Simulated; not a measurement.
# Honeycomb AlN bilayer from above and from the side

Honeycomb AlN bilayer; a = 3.134 Å in the plane. Cell and atoms were relaxed with PBE with D3(BJ) dispersion.

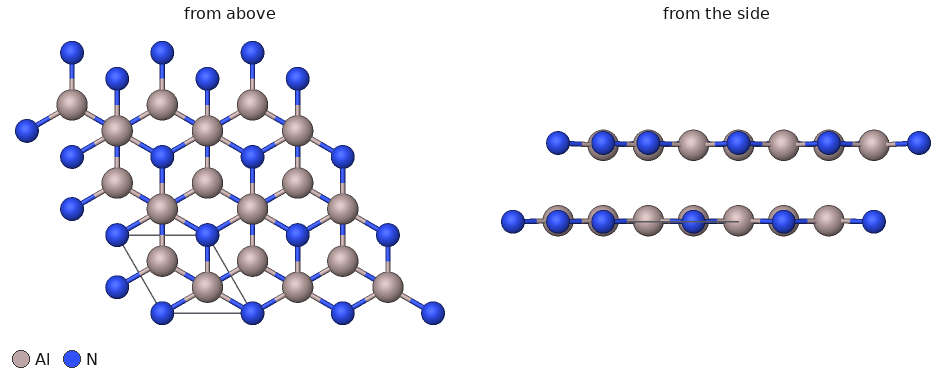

Two layers lie on one another. The gap between them, from the highest nuclei of one to the lowest of the next, measures 2.62 Å, and no bonds cross it. The closest atoms on its two sides are 2.65 Å apart. Each Al has three N neighbours, 1.81 Å away, in a flat triangle.

Run time: 18 s on 4 threads of Arm Neoverse V1, shared host (cell relaxation, PBE-D3(BJ), AlN, 4 atoms, k-mesh 12×12×1, cutoff 420 eV).
